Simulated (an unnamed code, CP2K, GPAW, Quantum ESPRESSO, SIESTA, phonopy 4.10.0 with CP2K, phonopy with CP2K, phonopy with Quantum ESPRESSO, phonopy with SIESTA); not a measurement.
# YAlS3 (Pm-3m): frozen phonons in the unit cell, part 3 of 3

Is this structure of YAlS3 (Pm-3m) stable at the zone centre, and do the programs agree?

Quantum ESPRESSO 7.5; DFT LDA, plane waves, GBRV ultrasoft pseudopotentials (first level; the others are named where they enter).

So far, highest optical zone-centre mode (no LO-TO term) (cm⁻¹): step 5 (force constants by phonopy, Quantum ESPRESSO LDA (own cell)) 482; step 8 (force constants by phonopy, SIESTA LDA DZP (own cell)) 502.

The structure was built from a prototype and need not be the compound's stable phase.

## Step 12: Force constants by phonopy, CP2K GFN1-xTB

Level of this step: GFN1-xTB tight binding, periodic (phonopy 4.10.0 with CP2K).

The input, phonons.py:

```python
import numpy as np
import phonopy

ph = phonopy.load('phonopy_disp.yaml', produce_fc=False, is_nac=False)
f = np.load('forces.npy')
ph.forces = f - f.mean(axis=1, keepdims=True)
ph.produce_force_constants()
ph.symmetrize_force_constants()
ph.run_qpoints([[0, 0, 0]])
print('THz', np.round(ph.qpoints.frequencies[0], 3))
ph.set_irreps([0, 0, 0], degeneracy_tolerance=0.05)
ph.show_irreps()
```

The run is started by

```sh
python phonons.py
```

Log:

```text
THz [-0.    -0.     0.     2.231  2.231  2.231  2.274  2.274  2.274  5.856
  5.856  5.856 14.87  14.87  14.87 ]

-------------------------------
  Irreducible representations
-------------------------------
q-point: [0. 0. 0.]
Point group: m-3m
Point group at q-point: m-3m

Original rotation matrices:

     1         2         3         4         5         6
 --------  --------  --------  --------  --------  --------
  1  0  0  -1  0  0   0 -1  0   0  1  0  -1  0  0   1  0  0
  0  1  0   0 -1  0   1  0  0  -1  0  0   0 -1  0   0  1  0
  0  0  1   0  0 -1   0  0  1   0  0 -1   0  0  1   0  0 -1

     7         8         9        10        11        12
 --------  --------  --------  --------  --------  --------
[...]
13        14        15        16        17        18
 --------  --------  --------  --------  --------  --------
[...]
37        38        39        40        41        42
[...]
43        44        45        46        47        48
[...]
Transformation matrix:

 1.000  0.000  0.000
 0.000  1.000  0.000
[...]
C2        sgd       C3        S6        C4        S4
[...]
C3        S6        C2        sgd       C3        S6
[...]
C4        S4        C3        S6        C4        S4
[...]
C3        S6        C2        sgd       C3        S6
 --------  --------  --------  --------  --------  --------
[...]
C2        sgd       C3        S6        C4        S4
 --------  --------  --------  --------  --------  --------
[...]
0  0 -1   0  0  1   0  0 -1   0  0  1   0  0 -1   0  0  1
  0 -1  0   0  1  0  -1  0  0   1  0  0   0  1  0   0 -1  0

Character table:

  1 (  -0.000): T1u
    ( 3,   0.0) ( 3, 180.0) ( 1,   0.0) ( 1, 180.0) ( 1, 180.0) ( 1,   0.0)
    ( 1,   0.0) ( 1, 180.0) ( 1, 180.0) ( 1,   0.0) ( 1, 180.0) ( 1,   0.0)
    ( 1, 180.0) ( 1,   0.0) ( 1, 180.0) ( 1,   0.0) ( 0,   0.0) ( 0,   0.0)
[...]
4 (   2.231): Not found. Try adjusting tolerance value in IRREPS.
[...]
10 (   5.856): T1u
[...]
13 (  14.870): T1u
[...]
( 0,   0.0) ( 0,   0.0) ( 1, 180.0) ( 1,   0.0) ( 0,   0.0) ( 0,   0.0)
    ( 1, 180.0) ( 1,   0.0) ( 0,   0.0) ( 0,   0.0) ( 1,   0.0) ( 1, 180.0)
```

Numbers from this step:

```yaml
highest_optical_zone_centre_mode_no_lo_to_term: 496 cm⁻¹
lowest_optical_zone_centre_mode: 74.41 cm⁻¹
```

No LO-TO term; unit eigenvectors of the mass-weighted matrix. The modes at Γ (shares of kinetic energy by element, %):

```
mode  frequency (cm⁻¹)  Y %  Al %  S %
   1               0.0   42    13   45
   2               0.0   42    13   45
   3               0.0   42    13   45
   4              74.4    0     0  100
   5              74.4    0     0  100
   6              74.4    0     0  100
   7              75.8   55     1   44
   8              75.8   55     1   44
   9              75.8   55     1   44
  10             195.3    3    56   41
  11             195.3    3    56   41
  12             195.3    3    56   41
  13             496.0    0    30   70
  14             496.0    0    30   70
  15             496.0    0    30   70
```

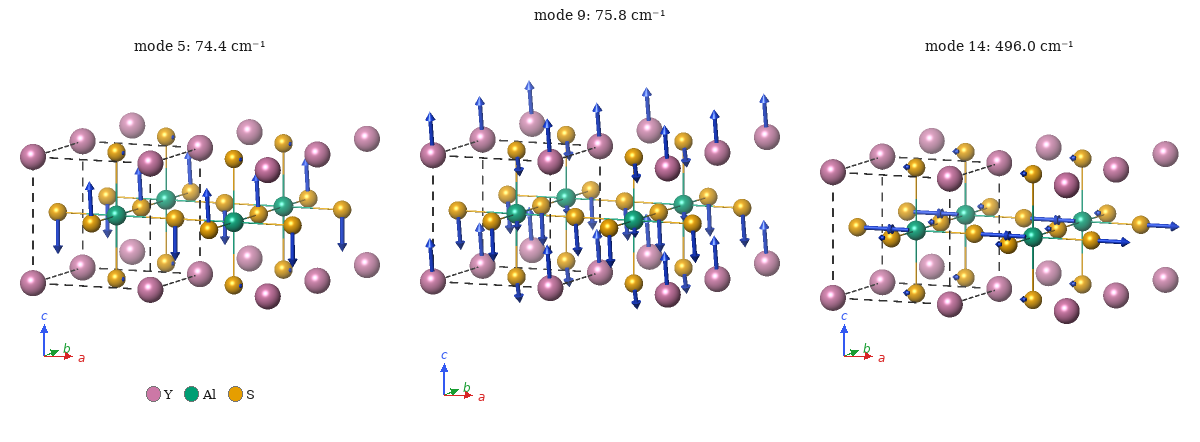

Displacement patterns of modes 5, 9 and 14 at Γ; arrows are exaggerated. 2×2×1 cells are drawn. Some periodic images of atoms are drawn too.

The highest optical mode goes from 482 cm⁻¹ in the first level to 496 cm⁻¹ in the same cell, which was relaxed with LDA and not with GFN1-xTB. The imaginary modes of the first level are gone.

## Step 13: The two compared: Quantum ESPRESSO LDA GBRV ultrasoft 40 (own cell) and CP2K GFN1-xTB

Modes are paired by rank here, not by symmetry.

Numbers from this step:

```yaml
root_mean_square_difference: 174.4 cm⁻¹
largest_difference: 242.5 cm⁻¹
```

Mode numbers are those of the first run; the acoustic modes at Γ are left out. Frequencies side by side, by row:

```
q (reciprocal lattice)  mode  Quantum ESPRESSO LDA GBRV ultrasoft 40 (own cell) (cm⁻¹)  CP2K GFN1-xTB (cm⁻¹)
                 0 0 0     1                                                    -168.1                 74.41
                 0 0 0     2                                                    -168.1                 74.41
                 0 0 0     3                                                    -168.1                 74.41
                 0 0 0     4                                                    -158.2                 75.84
                 0 0 0     5                                                    -158.2                 75.84
                 0 0 0     6                                                    -158.2                 75.84
                 0 0 0    10                                                     106.1                 195.3
                 0 0 0    11                                                     106.1                 195.3
                 0 0 0    12                                                     106.1                 195.3
                 0 0 0    13                                                     482.4                   496
                 0 0 0    14                                                     482.4                   496
                 0 0 0    15                                                     482.4                   496
```

The largest difference on the solved modes is 242.5 cm⁻¹, 50 % of the first level's highest frequency, between 168i and 74 cm⁻¹ as paired by rank.

## Step 14: All levels side by side

Results are set side by side.

Optical modes at the zone centre, no LO-TO term. Levels:

```
                                            level  volume (Å³/atom)  highest (cm⁻¹)  median (cm⁻¹)  lowest optical (cm⁻¹)  imaginary modes
Quantum ESPRESSO LDA GBRV ultrasoft 40 (own cell)             18.71           482.4          -26.1                 -168.1                6
                        SIESTA LDA DZP (own cell)             18.75           502.2          -24.7                 -168.9                6
                                    CP2K GFN1-xTB             18.71             496          135.6                   74.4                0
```

The highest mode spans 482.4 to 502.2 cm⁻¹ over the rows.

## Step 15: Summary of results

| Item | Value |
| --- | --- |
| space group after relaxation | Pm-3m |
| highest and lowest optical mode, Quantum ESPRESSO LDA GBRV ultrasoft 40 (own cell) | 482 and -168 cm⁻¹ |
| highest and lowest optical mode, SIESTA LDA DZP (own cell) | 502 and -169 cm⁻¹ |
| highest and lowest optical mode, CP2K GFN1-xTB | 496 and 74 cm⁻¹ |
| highest optical zone-centre mode (no LO-TO term) (first level) | 482.4 cm⁻¹ |

In words: With Quantum ESPRESSO LDA the optical modes of YAlS3 at the zone centre run from 168i to 482 cm⁻¹, so the structure is a saddle point at this level. In the first level's cell, CP2K GFN1-xTB misses Quantum ESPRESSO LDA GBRV ultrasoft 40 by 36 % of its highest frequency (root mean square). Each in its own relaxed cell, SIESTA LDA DZP misses Quantum ESPRESSO LDA GBRV ultrasoft 40 by 2.1 % of its highest frequency (root mean square). SIESTA LDA DZP (own cell) and CP2K GFN1-xTB stand 36 % apart by the same measure. Imaginary modes count as negative numbers here; near zero a small change of the force constants moves a frequency far, so these shares overstate differences in soft modes and another measure could rank the levels otherwise. Where modes are paired by rank, a crossing of modes can hide larger changes than these shares show. No phonons were obtained from GPAW LDA dzp. Only Quantum ESPRESSO LDA GBRV ultrasoft 40 (own cell) and SIESTA LDA DZP (own cell) have imaginary modes at the zone centre. Fitted and semiempirical models are trusted only near the systems that they were fitted to. These are harmonic frequencies at zero temperature: anharmonic shifts and linewidths and thermal expansion are left out. In a metal the frequencies hang on the k mesh and the smearing, most of all near Kohn anomalies. The unnamed code's run uses PAW files made for PBE under another functional. The structure is a hypothetical one, built on a prototype. The electrons are smeared by 0.0999611 and 0.1 eV in the forces, which acts like an electron temperature; in a metal or semimetal, modes can move by several per cent with it and with the k mesh.

Measured cost of this study's runs, whether or not they are used above (YAlS3, 5 atoms), all on 4 threads of Arm Neoverse V1, shared host:

| program | run | level | k-mesh | cutoff | basis | supercell | wall time |
| --- | --- | --- | --- | --- | --- | --- | --- |
| unnamed code | SCF | LDA | 4×4×4 | 420 eV | – | – | 0.56 s |

[Host names and launcher messages were left out of these logs when they were recorded.]

[Logs are printed without paths, hosts, clocks, repeated set-up lines and the standing remarks that a program may print on its own settings, such as how far it seeks lower states.]

[Hosts, paths, dates, database ids (printed as entryN), source tags and the programs' standing remarks are cut or masked in the printed files.]
